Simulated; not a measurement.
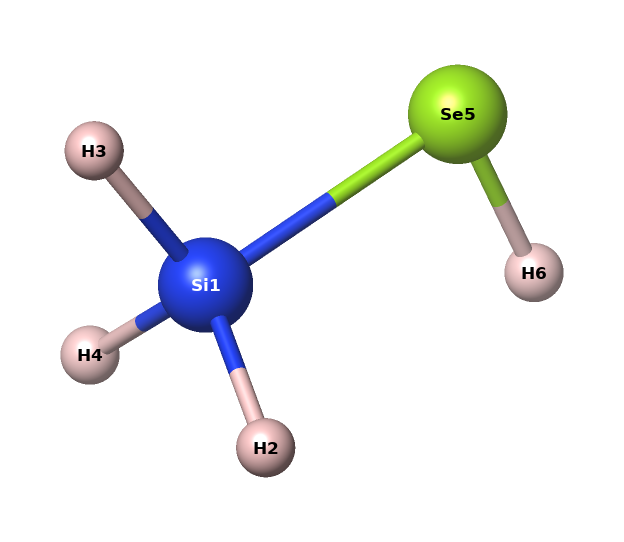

The atoms are numbered. Computed geometry: PBE0-D4/def2-TZVP optimisation.

What are the angles H2–Si1–H3, H2–Si1–H4, H2–Si1–Se5, H3–Si1–H4, H3–Si1–Se5, H4–Si1–Se5, Si1–Se5–H6?

| angle | degrees |
| --- | --- |
| H2–Si1–H3 | 109.9 |
| H2–Si1–H4 | 109.1 |
| H2–Si1–Se5 | 111.6 |
| H3–Si1–H4 | 110.1 |
| H3–Si1–Se5 | 104.8 |
| H4–Si1–Se5 | 111.3 |
| Si1–Se5–H6 | 93.1 |

The PBE0-D4/def2-TZVP relaxation behind this (6 atoms in its input) needed 4.3 s of wall time on 4 threads of Arm Neoverse V1. The host was shared, so the time is rough. The program was a development build.
